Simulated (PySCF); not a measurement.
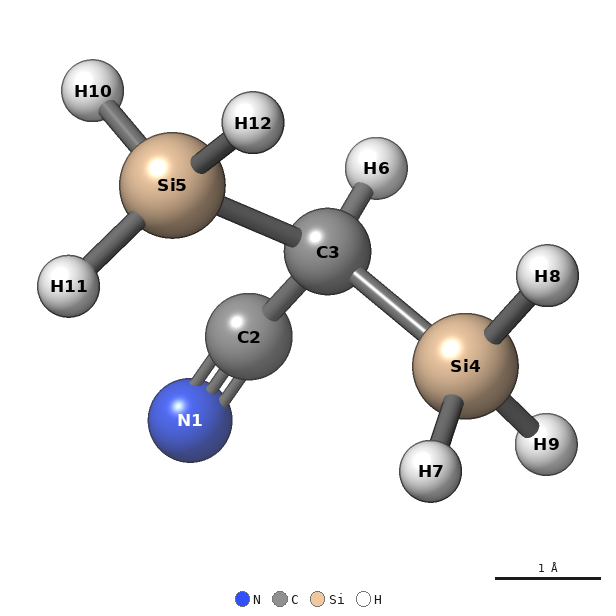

The atoms are numbered. Geometry: a frame of a GFN2-xTB molecular-dynamics simulation, not a minimum.

> How are the neighbours of atom 3 arranged?

C3 has 4 neighbours (C2 at 1.44, Si4 at 1.90, Si5 at 1.94, H6 at 1.11 Å); the arrangement is tetrahedral.

> Describe the coordination of atom 5.

Si5 has 4 neighbours (C3 at 1.94, H10 at 1.52, H11 at 1.50, H12 at 1.49 Å); the arrangement is tetrahedral.

Cost: the PBE0/pcSseg-1 NMR shielding run behind this (12 atoms in its input) took 28 s (wall time) on one thread (processor not recorded).
